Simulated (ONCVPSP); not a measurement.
## Pseudopotential generation for Xe

Xenon (Xe, Z = 54), core [Ar] 3d10 4s2, reference valence 4p6 4d10 5s2 5p5.75 (an ion of charge +0.25), valence charge 24. Level asked for: ONCV potential, PW91, scalar-relativistic, made with ONCVPSP 4.0.1.

## What the run reported

- outcome: ended with an error
- hardware: 1 CPU thread, shared host

## Diagnosis

The generator stopped with the message “ERROR pspot: first pseudo wave function has node, program will stop”. In words: the optimised pseudo-wave of the first projector has a node, so the radial equation cannot be inverted for a potential. It was at work on the s channel when it stopped.

## Input file
```
# ATOM AND REFERENCE CONFIGURATION
# atsym  z   nc   nv     iexc    psfile
  Xe 54.00    7    4  -109134      upf
#
#   n    l    f
    1    0    2.00
    2    0    2.00
    2    1    6.00
    3    0    2.00
    3    1    6.00
    3    2   10.00
    4    0    2.00
    4    1    6.00
    4    2   10.00
    5    0    2.00
    5    1    5.75
#
# PSEUDOPOTENTIAL AND OPTIMIZATION
# lmax
    2
#
#   l,   rc,      ep,       ncon, nbas, qcut
    0    1.45    0.00    3    7    4.70
    1    1.45    0.00    4    7    8.10
    2    1.15    0.00    3    7   15.90
#
# LOCAL POTENTIAL
# lloc, lpopt,  rc(5),   dvloc0
    4    5    0.75    0.00
#
# VANDERBILT-KLEINMAN-BYLANDER PROJECTORs
# l, nproj, debl
    0    1    0.60
    1    2    3.50
    2    2    3.90
#
# MODEL CORE CHARGE
# icmod, fcfact, rcfact
    1    0.45    0.00
#
# LOG DERIVATIVE ANALYSIS
# epsh1, epsh2, depsh
   -7.00    5.00    0.04
#
# OUTPUT GRID
# rlmax, drl
    6.00    0.01
#
# TEST CONFIGURATIONS
# ncnf
    4
# nvcnf
#   n    l    f
    4
    4    1    6.00
    4    2   10.00
    5    0    2.00
    5    1    6.00
#
    4
    4    1    6.00
    4    2   10.00
    5    0    2.00
    5    1    5.00
#
    4
    4    1    6.00
    4    2   10.00
    5    0    2.00
    5    1    4.00
#
    4
    4    1    6.00
    4    2   10.00
    5    0    1.00
    5    1    6.00
#
```

Launched with:
```bash
oncvpsp.x < Xe.dat > Xe.out
```

## Output (extracts)
```
ONCVPSP  (Optimized Norm-Conservinng Vanderbilt PSeudopotential)
scalar-relativistic version 4.0.1

#   n    l    f        energy (Ha)
    1    0    2.00    -1.2634328E+03
    2    0    2.00    -1.9670650E+02
    2    1    6.00    -1.7652038E+02
    3    0    2.00    -4.0303464E+01
    3    1    6.00    -3.3784626E+01
    3    2   10.00    -2.4115488E+01
    4    0    2.00    -7.3449876E+00
    4    1    6.00    -5.2805662E+00
    4    2   10.00    -2.2718975E+00
    5    0    2.00    -8.1040586E-01
    5    1    5.75    -3.8165326E-01

Reference configufation results
  iterations    26
  all-electron total energy (Ha)   -7.44823206D+03

Begin loop to  construct optimized pseudo wave functions
and semi-local pseudopoentials for all angular momenta

Calculating optimized projector #   1

 for l=   0

    Fraction of norm inside rc  0.259273
    Optimizing pswf for qcut=   4.70 a_B^-1,  ecut=  11.03 Ha
    Residual kinetic energy error=  4.06D-04 Ha
 ERROR pspot:  first pseudo wave function has node,          program will stop
 ERROR pspot: try changing psp parameters for this l
```

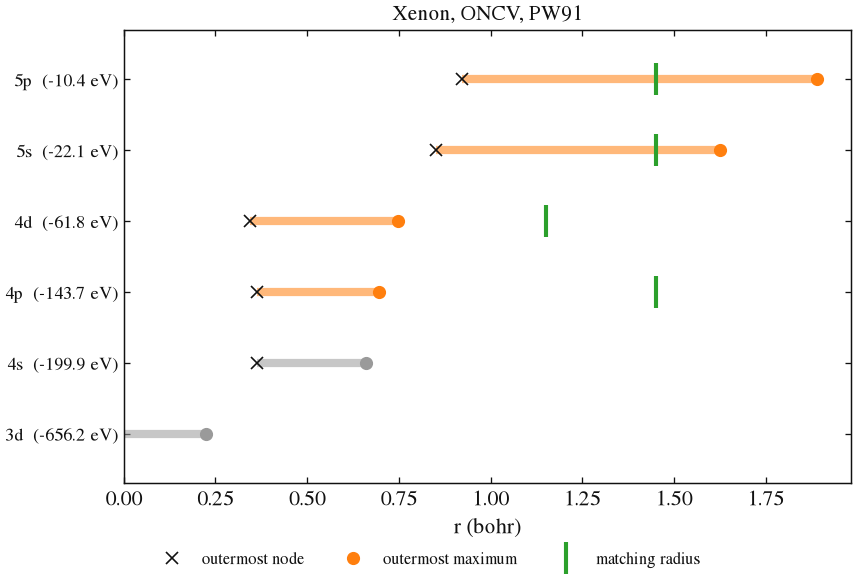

Outer shells of the all-electron reference atom: each bar runs from the outermost node (or the nucleus) to the outermost maximum of u(r); the tick is the radius chosen for the pseudo-wave. Shells without a tick have no pseudo-wave of their own. Levels, nodes and maxima are from ld1.x, scalar-relativistic.

- Radii against the shells: 4p: 1.45 bohr, outside the maximum; 4d: 1.15 bohr, outside the maximum; 5s: 1.45 bohr, between node and maximum; 5p: 1.45 bohr, between node and maximum.

Timing: the ONCVPSP run behind this lasted 0.21 s of wall time on one thread (processor not recorded).
